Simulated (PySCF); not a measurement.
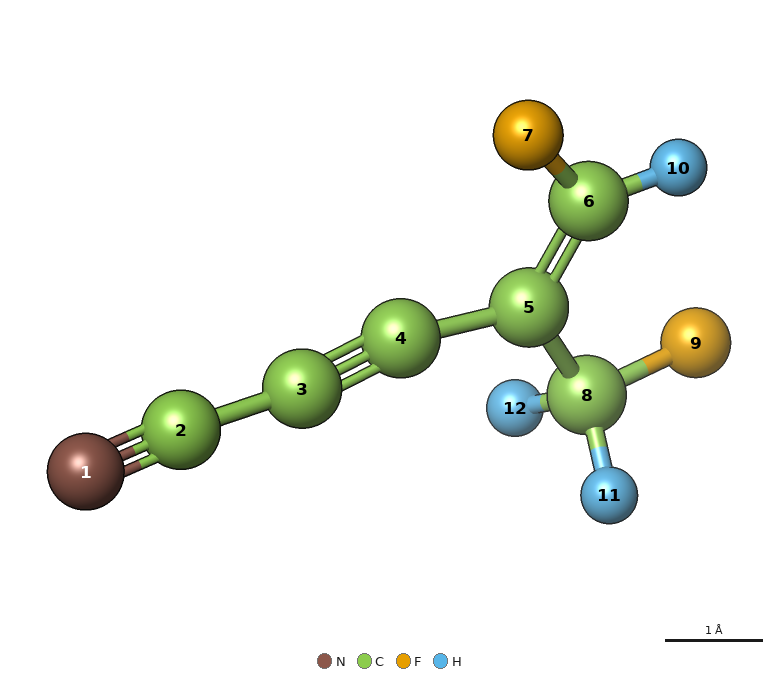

The atoms are numbered. Geometry: a frame of a GFN2-xTB molecular-dynamics simulation, not a minimum.

Q: Describe the coordination of atom 6.

A: C6 has 3 neighbours (C5 at 1.34, F7 at 1.30, H10 at 1.03 Å); the arrangement is trigonal planar.

Q: How are the neighbours of atom 2 arranged?

A: C2 has 2 neighbours (N1 at 1.14, C3 at 1.41 Å); the arrangement is linear.

Q: Describe the coordination of atom 5.

A: C5 has 3 neighbours (C4 at 1.45, C6 at 1.34, C8 at 1.48 Å); the arrangement is trigonal planar.

Q: What is the geometry at C3?

A: C3 has 2 neighbours (C2 at 1.41, C4 at 1.21 Å); the arrangement is linear.

Q: What is the dihedral angle C4–C5–C6–F7?

A: 3° in size, that is syn (eclipsed).

The PBE0/pcSseg-1 NMR shielding run behind this (12 atoms in its input) took 42 s of wall time on one thread (processor not recorded).
